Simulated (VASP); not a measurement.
Core levels calculation, with input and output: CH3Si4 (part 1 of 2)

- system: CH3Si4 (slab, 16 atoms in the cell)
- method: Kohn-Sham DFT of a periodic cell, PBE, VASP PAW PBE potentials, recommended, no spin polarisation (VASP 6.6.1)

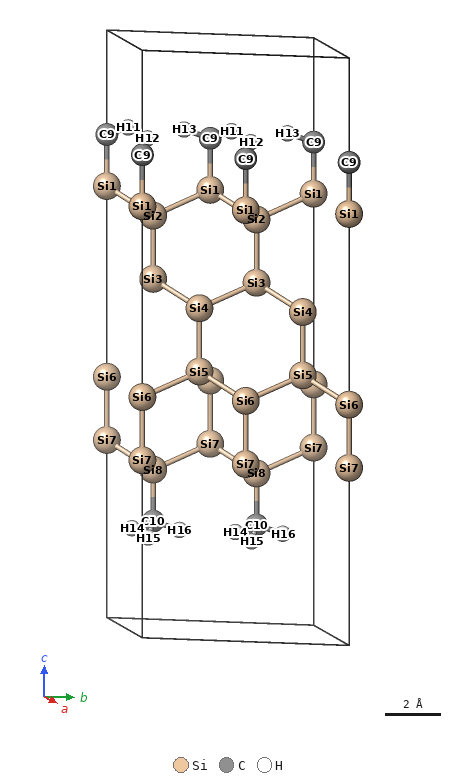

*The structure as given in the input (ball-and-stick view of the 1 × 2 repeat of the cell, with the vacuum cut short, seen slightly off an axis; atoms are numbered from 1 in the order of the input).*

INCAR:
```
SYSTEM = Si4H3C
PREC = Accurate ; ENCUT = 450
EDIFF = 1E-7 ; ISMEAR = -1
SIGMA = 0.05 ; LREAL = .False.
LASPH = .True. ; NELM = 100
ALGO = Fast ; ISIF = 2
LWAVE = .False. ; LCHARG = .False.
GGA = PE ; ICORELEVEL = 1
```

KPOINTS:
```
regular mesh
0
Gamma
  6 6 1
  0 0 0
```

POSCAR:
```
Si4H3C                                  
1.0
    3.8402969286      0.0000000000      0.0000000000
    1.9201484643      3.3257946983      0.0000000000
    0.0000000000      0.0000000000     26.6906652639
  Si              C               H             
     8     2     6
Direct
     1.0000000000000000    0.0000000000000000    0.6928715464770442
     0.3333333332999970    0.3333333332999970    0.6626126770714714
     0.3333333332999970    0.3333333332999970    0.5741447083297275
     0.6666666667000030    0.6666666667000030    0.5443001904019628
     0.6666666667000030    0.6666666667000030    0.4556998095980372
     1.0000000000000000    0.0000000000000000    0.4258552916702725
     1.0000000000000000    0.0000000000000000    0.3373873229285287
     0.3333333332999970    0.3333333332999970    0.3071284535229558
     1.0000000000000000    0.0000000000000000    0.7650136994424860
     0.3333333332999970    0.3333333332999970    0.2349863005575140
     0.1531611775149308    0.1531611775149308    0.7800665750916410
     0.6936776450701400    0.1531611775149308    0.7800665750916410
     0.1531611775149308    0.6936776450701400    0.7800665750916410
     0.1801721558850752    0.1801721558850752    0.2199334249083592
     0.6396556883298589    0.1801721558850752    0.2199334249083592
     0.1801721558850752    0.6396556883298589    0.2199334249083592
```

Machine: 1 thread of Intel Xeon (Emerald Rapids), 360 GiB of memory available, shared host.

Run as:
```bash
cat potpaw_PBE.64/Si/POTCAR potpaw_PBE.64/C/POTCAR potpaw_PBE.64/H/POTCAR > POTCAR
mpirun -np 1 vasp_std > vasp.out
```

OSZICAR:
```
N       E                     dE             d eps       ncg     rms          rms(c)
DAV:   1     0.170684944356E+03    0.17068E+03   -0.16051E+04   448   0.101E+03
DAV:   2    -0.684602204471E+02   -0.23915E+03   -0.23069E+03   600   0.196E+02
DAV:   3    -0.887578227111E+02   -0.20298E+02   -0.20081E+02   576   0.589E+01
DAV:   4    -0.896302858809E+02   -0.87246E+00   -0.87093E+00   624   0.138E+01
DAV:   5    -0.896695411903E+02   -0.39255E-01   -0.39249E-01   680   0.261E+00    0.154E+01
RMM:   6    -0.840779973638E+02    0.55915E+01   -0.13777E+01   537   0.118E+01    0.790E+00
RMM:   7    -0.836684784720E+02    0.40952E+00   -0.73086E+00   545   0.980E+00    0.386E+00
RMM:   8    -0.835151715681E+02    0.15331E+00   -0.18151E+00   505   0.452E+00    0.127E+00
RMM:   9    -0.834022219140E+02    0.11295E+00   -0.25119E-01   541   0.189E+00    0.281E-01
RMM:  10    -0.834089855178E+02   -0.67636E-02   -0.14453E-01   586   0.135E+00    0.425E-01
RMM:  11    -0.833995931530E+02    0.93924E-02   -0.31504E-02   544   0.648E-01    0.863E-02
RMM:  12    -0.833983293121E+02    0.12638E-02   -0.61161E-03   585   0.320E-01    0.588E-02
RMM:  13    -0.833984914165E+02   -0.16210E-03   -0.24105E-03   616   0.182E-01    0.322E-02
RMM:  14    -0.833987451633E+02   -0.25375E-03   -0.46453E-04   578   0.946E-02    0.291E-02
RMM:  15    -0.833989571910E+02   -0.21203E-03   -0.54867E-04   557   0.819E-02    0.252E-02
RMM:  16    -0.833994125418E+02   -0.45535E-03   -0.78800E-05   550   0.388E-02    0.127E-02
RMM:  17    -0.833997787243E+02   -0.36618E-03   -0.19821E-04   565   0.439E-02    0.132E-02
RMM:  18    -0.833999327204E+02   -0.15400E-03   -0.45379E-05   552   0.222E-02    0.311E-03
RMM:  19    -0.833999787757E+02   -0.46055E-04   -0.12509E-05   559   0.112E-02    0.162E-03
RMM:  20    -0.833999876469E+02   -0.88712E-05   -0.30898E-06   529   0.592E-03    0.873E-04
RMM:  21    -0.833999931569E+02   -0.55101E-05   -0.11126E-06   466   0.337E-03    0.482E-04
RMM:  22    -0.833999933298E+02   -0.17283E-06   -0.33480E-07   442   0.193E-03    0.668E-04
RMM:  23    -0.833999933265E+02    0.32369E-08   -0.47146E-08   370   0.955E-04
   1 F= -.83399993E+02 E0= -.83399985E+02  d E =-.156725E-04
```

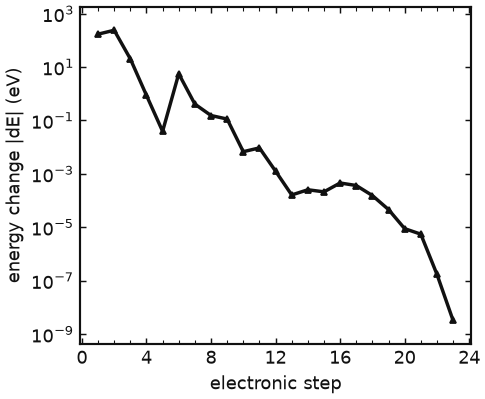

*Convergence of the self-consistent field: energy change |dE| against the electronic step.*

It takes 23 electronic steps. The density is held fixed in the first few steps, and dE rises again when its update begins.

Parts of OUTCAR:
```
SYSTEM = Si4H3C
   PREC = Accurate
   ENCUT = 450
   EDIFF = 1E-7
   ISMEAR = -1
   LREAL = .False.
   LASPH = .True.
   NELM = 100
   ISIF = 2
   GGA = PE

 ion  position               nearest neighbor table
   1  0.000  0.000  0.693-   9 1.93   2 2.36   2 2.36   2 2.36
   2  0.333  0.333  0.663-   1 2.36   1 2.36   1 2.36   3 2.36
   3  0.333  0.333  0.574-   4 2.36   4 2.36   4 2.36   2 2.36
   4  0.667  0.667  0.544-   3 2.36   3 2.36   3 2.36   5 2.36
   5  0.667  0.667  0.456-   6 2.36   6 2.36   6 2.36   4 2.36
   6  0.000  0.000  0.426-   5 2.36   5 2.36   5 2.36   7 2.36
   7  0.000  0.000  0.337-   8 2.36   8 2.36   8 2.36   6 2.36
   8  0.333  0.333  0.307-  10 1.93   7 2.36   7 2.36   7 2.36
   9  0.000  0.000  0.765-  12 1.10  13 1.10  11 1.10   1 1.93
  10  0.333  0.333  0.235-  14 1.10  15 1.10  16 1.10   8 1.93
  11  0.153  0.153  0.780-   9 1.10
  12  0.694  0.153  0.780-   9 1.10
  13  0.153  0.694  0.780-   9 1.10
  14  0.180  0.180  0.220-  10 1.10
  15  0.640  0.180  0.220-  10 1.10
  16  0.180  0.640  0.220-  10 1.10

  LATTYP: Found a hexagonal cell.
 ALAT       =     3.8402969286
 C/A-ratio  =     6.9501566571

  Lattice vectors:

 A1 = (  -1.9201484643,  -3.3257946983,   0.0000000000)
 A2 = (   3.8402969286,   0.0000000000,   0.0000000000)
 A3 = (   0.0000000000,   0.0000000000,  26.6906652639)

Analysis of symmetry for initial positions (statically):
=====================================================================
 Subroutine PRICEL returns:
 Original cell was already a primitive cell.

 Routine SETGRP: Setting up the symmetry group for a
 hexagonal supercell.

 Subroutine GETGRP returns: Found 12 space group operations
 (whereof  6 operations were pure point group operations)
 out of a pool of 24 trial point group operations.

The static configuration has the point symmetry C_3v.
 The point group associated with its full space group is D_3d.

Analysis of symmetry for dynamics (positions and initial velocities):
=====================================================================
 Subroutine PRICEL returns:
 Original cell was already a primitive cell.

 Routine SETGRP: Setting up the symmetry group for a
 hexagonal supercell.

 Subroutine GETGRP returns: Found 12 space group operations
 (whereof  6 operations were pure point group operations)
 out of a pool of 24 trial point group operations.

The dynamic configuration has the point symmetry C_3v.
 The point group associated with its full space group is D_3d.

 Subroutine INISYM returns: Found 12 space group operations
 (whereof  6 operations are pure point group operations),
 and found     1 'primitive' translations

----------------------------------------------------------------------------------------

                                     Primitive cell

  volume of cell :     340.8942

  direct lattice vectors                    reciprocal lattice vectors
     3.840296929  0.000000000  0.000000000     0.260396531 -0.150340008  0.000000000
     1.920148464  3.325794698  0.000000000     0.000000000  0.300680015  0.000000000
     0.000000000  0.000000000 26.690665264     0.000000000  0.000000000  0.037466282

  length of vectors
     3.840296929  3.840296929 26.690665264     0.300680015  0.300680015  0.037466282

  position of ions in fractional coordinates (direct lattice)
     0.000000000  0.000000000  0.692871546
     0.333333333  0.333333333  0.662612677
     0.333333333  0.333333333  0.574144708
     0.666666667  0.666666667  0.544300190
     0.666666667  0.666666667  0.455699810
     0.000000000  0.000000000  0.425855292
     0.000000000  0.000000000  0.337387323
     0.333333333  0.333333333  0.307128454
     0.000000000  0.000000000  0.765013699
     0.333333333  0.333333333  0.234986301
     0.153161178  0.153161178  0.780066575
     0.693677645  0.153161178  0.780066575
     0.153161178  0.693677645  0.780066575
     0.180172156  0.180172156  0.219933425
     0.639655688  0.180172156  0.219933425
     0.180172156  0.639655688  0.219933425

  ion indices of the primitive-cell ions
   primitive index   ion index
                 1           1
                 2           2
                 3           3
                 4           4
                 5           5
                 6           6
                 7           7
                 8           8
                 9           9
                10          10
                11          11
                12          12
                13          13
                14          14
                15          15
                16          16

----------------------------------------------------------------------------------------

 KPOINTS: regular mesh

Automatic generation of k-mesh.
 Grid dimensions read from file:
 generate k-points for:    6    6    1

 Generating k-lattice:

  Cartesian coordinates                     Fractional coordinates (reciprocal lattice)
     0.043399422 -0.025056668  0.000000000     0.166666667  0.000000000  0.000000000
     0.000000000  0.050113336  0.000000000     0.000000000  0.166666667  0.000000000
     0.000000000  0.000000000  0.037466282     0.000000000  0.000000000  1.000000000

  Length of vectors
     0.050113336  0.050113336  0.037466282

  Shift w.r.t. Gamma in fractional coordinates (k-lattice)
     0.000000000  0.000000000  0.000000000

 Subroutine IBZKPT returns following result:
 ===========================================

 Found      7 irreducible k-points:

 Following reciprocal coordinates:
            Coordinates               Weight
  0.000000  0.000000  0.000000      1.000000
  0.166667  0.000000  0.000000      6.000000
  0.333333 -0.000000  0.000000      6.000000
  0.500000 -0.000000  0.000000      3.000000
  0.333333  0.166667  0.000000      6.000000
  0.500000  0.166667  0.000000     12.000000
 -0.333333  0.333333  0.000000      2.000000
   k-points           NKPTS =      7   k-points in BZ     NKDIM =      7   number of bands    NBANDS=     32
   number of dos      NEDOS =    301   number of ions     NIONS =     16
   total plane-waves  NPLWV = 150528
   dimension x,y,z NGX =    28 NGY =   28 NGZ =  192
   dimension x,y,z NGXF=    56 NGYF=   56 NGZF=  384
   ions per type =               8   2   6
   NGX,Y,Z   is equivalent  to a cutoff of  12.12, 12.12, 11.96 a.u.
   NGXF,Y,Z  is equivalent  to a cutoff of  24.24, 24.24, 23.92 a.u.
 SYSTEM =  Si4H3C
   PREC   = accura    normal or accurate (medium, high low for compatibility)
   ISTART =      0    job   : 0-new  1-cont  2-samecut
   ICHARG =      2    charge: 1-file 2-atom 10-const
   ISPIN  =      1    spin polarized calculation?
   LNONCOLLINEAR =      F non collinear calculations
   LSORBIT =      F    spin-orbit coupling
   LASPH  =      T    aspherical Exc in radial PAW
   ENCUT  =  450.0 eV  33.07 Ry    5.75 a.u.   6.64  6.64 46.17*2*pi/ulx,y,z
   NELM   =    100;   NELMIN=  2; NELMDL= -5     # of ELM steps
   EDIFF  = 0.1E-06   stopping-criterion for ELM
   LREAL  =      F    real-space projection
   EDIFFG = 0.1E-05   stopping-criterion for IOM
   NSW    =      0    number of steps for IOM
   IBRION =     -1    ionic relax: 0-MD 1-quasi-New 2-CG
   NFREE  =      0    steps in history (QN), initial steepest desc. (CG)
   ISIF   =      2    stress and relaxation
   ISYM   =      2    0-nonsym 1-usesym 2-fastsym
   POTIM  = 0.5000    time-step for ionic-motion
   TEBEG  =    0.0;   TEEND  =   0.0 temperature during run
   PSTRESS=    0.0 pullay stress
   NELECT =      46.0000    total number of electrons
   NUPDOWN=      -1.0000    fix difference up-down
   EMIN   =  10.00;   EMAX   =-10.00  energy-range for DOS
   EFERMI =   0.00;   METHOD = LEGACY
   ISMEAR =    -1;   SIGMA  =   0.05  broadening in eV -4-tet -1-fermi 0-gaus
   EFERMI_NEDOS =   21; number of points for ismear=-14 and -15
   IALGO  =     68    algorithm
   IMIX   =      4    mixing-type and parameters
     AMIX     =   0.40;   BMIX     =  1.00
     AMIX_MAG =   1.60;   BMIX_MAG =  1.00
  volume/ion in A,a.u.               =      21.31       143.78
  Fermi-wavevector in a.u.,A,eV,Ry     =   0.839694  1.586791  9.593271  0.705086
  Thomas-Fermi vector in A             =   1.953954
   LORBIT       =      0    0 simple, 1 ext, 2 COOP (PROOUT), +10 PAW based schemes
   GGA     = PE    functional components
   LHFCALC =     F    Hartree Fock is set to
   AEXX    =    0.0000 exact exchange contribution
   IVDW    =     0    specifies the selected vdW correction
   LEPSILON=     F    determine dielectric tensor
   LRPA    =     F    only Hartree local field effects (RPA)
 non-spin polarized calculation
 RMM-DIIS sequential band-by-band and
  energy-cutoff  :      450.00
  volume of cell :      340.89
 maximum number of plane-waves:      7449
 NGX is ok and might be reduce to    28
   NGX = 13   NGY = 13   NGZ = 93

 number of electron      45.9999999 magnetization

 Free energy of the ion-electron system (eV)
  ---------------------------------------------------
  ext. energy  EPLUGINS =         0.00000000
  ---------------------------------------------------
  free energy    TOTEN  =       -83.39999333 eV

  energy without entropy =      -83.39997765  energy(sigma->0) =      -83.39998549

 the core state eigenenergies are
   1-  1s  -1778.3100  2s   -132.2863  2p    -88.3111
   2-  1s  -1778.0193  2s   -132.0634  2p    -88.0839
   3-  1s  -1778.2394  2s   -132.2431  2p    -88.2665
   4-  1s  -1778.2305  2s   -132.2354  2p    -88.2587
   5-  1s  -1778.2305  2s   -132.2354  2p    -88.2587
   6-  1s  -1778.2394  2s   -132.2431  2p    -88.2665
   7-  1s  -1778.0193  2s   -132.0634  2p    -88.0839
   8-  1s  -1778.3100  2s   -132.2863  2p    -88.3111
   9-  1s   -263.5233
  10-  1s   -263.5233
  11-
  12-
  13-
  14-
  15-
  16-
```

Cost: the VASP run behind this (16 atoms in its input) took 2 min of wall time on one MPI rank of Intel Xeon Platinum 8559C (Emerald Rapids). The machine was shared with other jobs, which can slow a run.
